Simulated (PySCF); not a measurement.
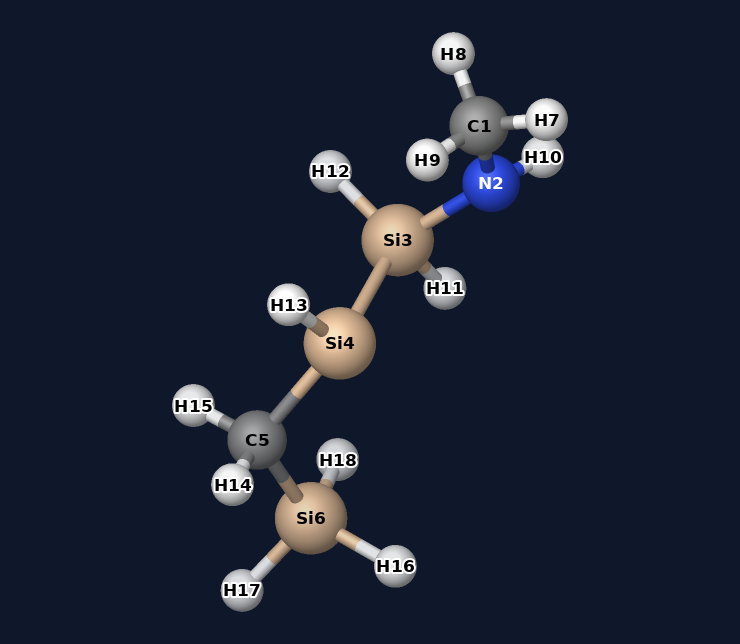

State: neutral, doublet. The geometry was computed by an optimisation with GFN2-xTB. No frequency run is at hand to confirm it as a minimum. Computed with UKS B3LYP, pcH-1 on C H N Si, non-relativistic (PySCF 2.14.0). Fermi-contact and spin-dipolar terms alone, no spin-orbit part.

Which nucleus has the largest dipolar (anisotropic) hyperfine coupling?

29Si at Si4: principal values −170.1, 84.3, 85.8 MHz.

List the isotropic and dipolar parts for the nuclei with the largest dipolar parts, one of each equivalent set.

```csv
atom,isotope,a_iso (MHz),dipolar part (MHz)
Si4,29Si,−411.9,"−170.1, 84.3, 85.8"
Si3,29Si,−25.2,"−10.0, 3.5, 6.4"
H13,1H,23.9,"−9.6, 1.5, 8.1"
C5,13C,8.7,"−3.0, −2.9, 5.9"
H14,1H,3.8,"−3.4, −2.2, 5.7"
H9,1H,0.1,"−2.4, −1.8, 4.2"
H15,1H,62.5,"−4.0, 0.5, 3.5"
H11,1H,−3.4,"−2.4, −1.2, 3.6"
```

The geometry is semi-empirical. Around Si such bond lengths and angles can be off by a tenth of an ångström or more and by several degrees, and values that hang on the shape move with them.

Run time: the PySCF run behind this (18 atoms in its input) took 91 s on one thread of Arm Neoverse V2, with a peak memory of 1 GiB. The host was shared with other jobs.
